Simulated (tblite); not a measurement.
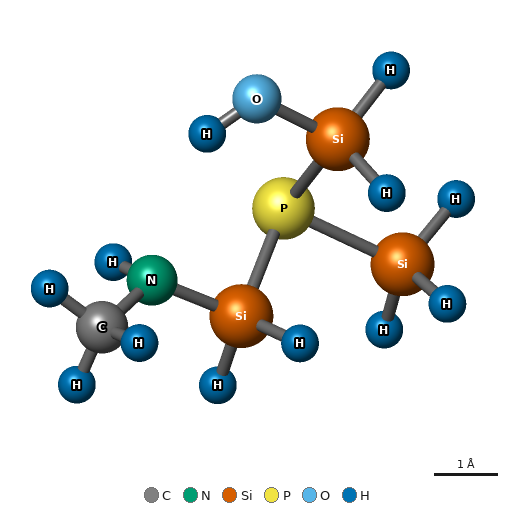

This is the input geometry for a relaxation of CH12NOPSi3. A ball-and-stick model, seen at a tilt.

Level of theory: GFN2-xTB geometry optimisation, gas phase in tblite 0.8.0.

```xyz
19

C     2.3745    1.6002   -1.2402
N     1.6296    0.7876   -0.2938
Si    0.5615   -0.4628   -0.7245
P    -0.2602   -1.0524    1.1830
Si   -1.7192   -2.4691    0.3629
Si   -1.6806    0.5852    1.3910
O    -0.7755    1.9086    1.8284
H     3.0603    1.0064   -1.8391
H     1.6904    2.1386   -1.9068
H     2.9525    2.3508   -0.6975
H     2.3023    0.3704    0.3629
H    -0.4373    0.0830   -1.6790
H     1.3589   -1.5362   -1.3148
H    -2.4773   -1.8669   -0.7662
H    -2.6582   -2.8827    1.4245
H    -0.9924   -3.6557   -0.1345
H    -2.3984    0.8783    0.1404
H    -2.6455    0.2728    2.4682
H     0.1050    1.9531    1.4277
```

Where does the relaxation end?

Answer. H18 moves most after the best rigid fit: 0.97 Å. By element the largest moves are H 0.97 Å, O 0.57 Å, Si 0.24 Å, P 0.22 Å, C 0.15 Å, N 0.13 Å. Among the contacts that change: P4–Si6 2.178 → 2.249 Å, Si3–P4 2.159 → 2.218 Å, Si6–O7 1.662 → 1.615 Å, N2–Si3 1.700 → 1.733 Å. Among the angles between lasting bonds that change: N2–Si3–H13 107.4° → 116.9°, Si5–P4–Si6 95.0° → 103.7°, Si3–N2–H11 105.9° → 114.5°. Among other motions, groups turn about P4–Si6 by about 35°. After 118 geometry steps the energy has fallen by 0.382 eV.

Final geometry:

```xyz
19

C     2.4013    1.6294   -1.0937
N     1.5547    0.8562   -0.2105
Si    0.6279   -0.4852   -0.7976
P    -0.3788   -1.1846    1.0513
Si   -1.8709   -2.5847    0.2148
Si   -1.5845    0.6496    1.5421
O    -0.6686    1.9515    1.2666
H     3.3147    1.0972   -1.3746
H     1.8434    1.8442   -2.0017
H     2.6792    2.5704   -0.6170
H     2.0125    0.6945    0.6783
H    -0.2234    0.1014   -1.8403
H     1.3779   -1.6042   -1.3847
H    -2.6942   -1.9981   -0.8465
H    -2.7227   -3.0012    1.3257
H    -1.1236   -3.7144   -0.3335
H    -2.7990    0.7270    0.7260
H    -1.8795    0.6075    2.9691
H     0.1240    1.8524    0.7187
```

The end point in the same view:

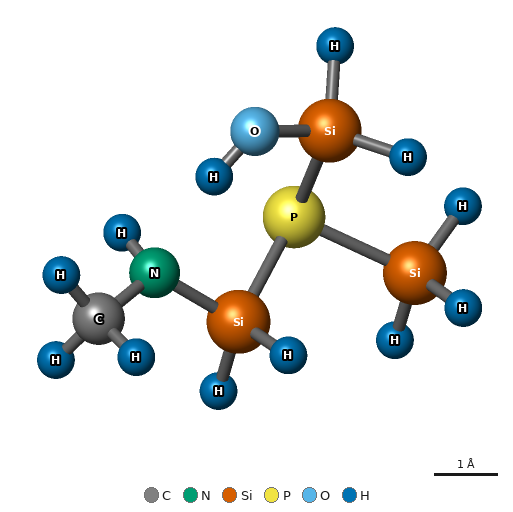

Run time: the GFN2-xTB geometry optimisation behind this (19 atoms in its input) took 2.3 s of wall time on one thread of Intel Xeon Platinum 8375C, with a peak memory of 0.18 GiB. The host was shared, so the time is rough.
